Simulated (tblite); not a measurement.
**Frequency calculation, with input and output: TiCl4 (charge −1)**

The run: frequency calculation of TiCl4, charge −1, multiplicity 2. Method and program: GFN2-xTB harmonic vibrations, gas phase (tblite 0.8.0).

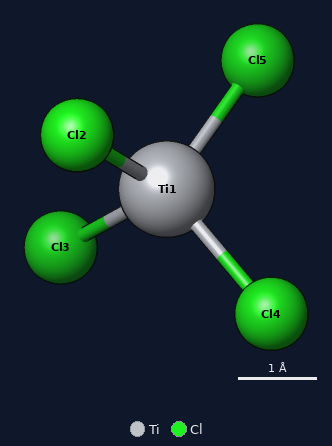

The structure (ball-and-stick view, seen at a tilt; atoms are numbered from 1 in the order of the input). Sticks mark near contacts.

Summary:

```json
{"quantity": "outcome", "value": "converged"}
{"quantity": "total energy", "value": "−552.7632 eV"}
{"quantity": "zero-point energy", "value": "2.4670 kcal/mol"}
{"quantity": "hardware", "value": "1 CPU thread, shared host"}
{"quantity": "peak memory", "value": "0.35 GiB"}
```

Input:
```
{"job": {"kind": "ir", "xc": "GFN2-xTB", "basis": "xTB"}, "charge": -1, "multiplicity": 2}
Ti     0.005672     0.002138    -0.014886
Cl    -0.126374     0.007810     2.183530
Cl     2.123210    -0.003250    -0.619359
Cl    -0.981616     1.800974    -0.817310
Cl    -0.992832    -1.794414    -0.804931
```

The first line tells a small driver script what to run in tblite; the rest is the geometry in Å.

Launch command:
```bash
OMP_NUM_THREADS=1 python <driver script> task.json out
```

The program's output:
```
mode    cm-1     km/mol
  1      57.0      0.00
  2      58.1      0.00
  3      87.9     14.38
  4      88.1     14.40
  5      88.3     14.14
  6     266.6      0.00
  7     359.3    106.41
  8     359.9    105.98
  9     360.4    106.65
ZPE 10.321  H(298)-E 34.484  G(298)-E -77.379 kJ/mol  S 375.19 J/(mol K)
```

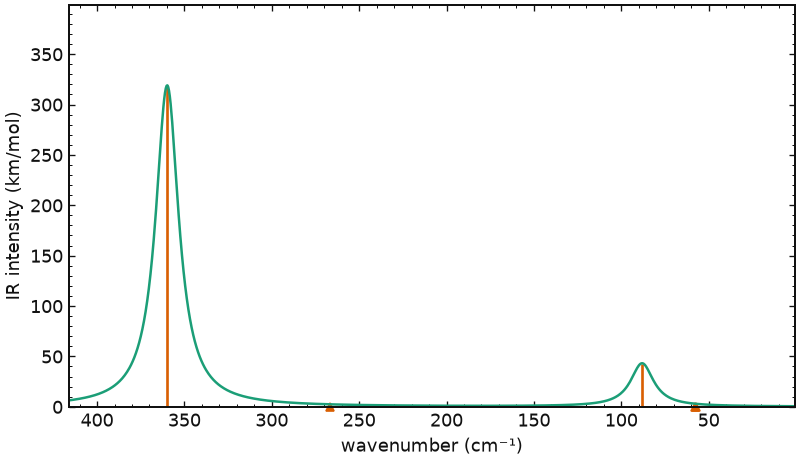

Harmonic infrared spectrum, unscaled: sticks (degenerate modes added up, dark ones marked on the axis) with a Lorentzian envelope of 16 cm⁻¹ full width, scaled to the tallest stick. 9 modes from 57 to 360 cm⁻¹, none imaginary. The strongest line is at 360 cm⁻¹ (319 km/mol). All modes, in cm⁻¹ (km/mol): 57 (0.0), 58 (0.0), 88 (14.4), 88 (14.4), 88 (14.1), 267 (0.0), 359 (106), 360 (106), 360 (107).

The GFN2-xTB harmonic vibrations run behind this (5 atoms in its input) took 0.18 s of wall time on one thread of Arm Neoverse V1. The machine was shared, so the time is rough.
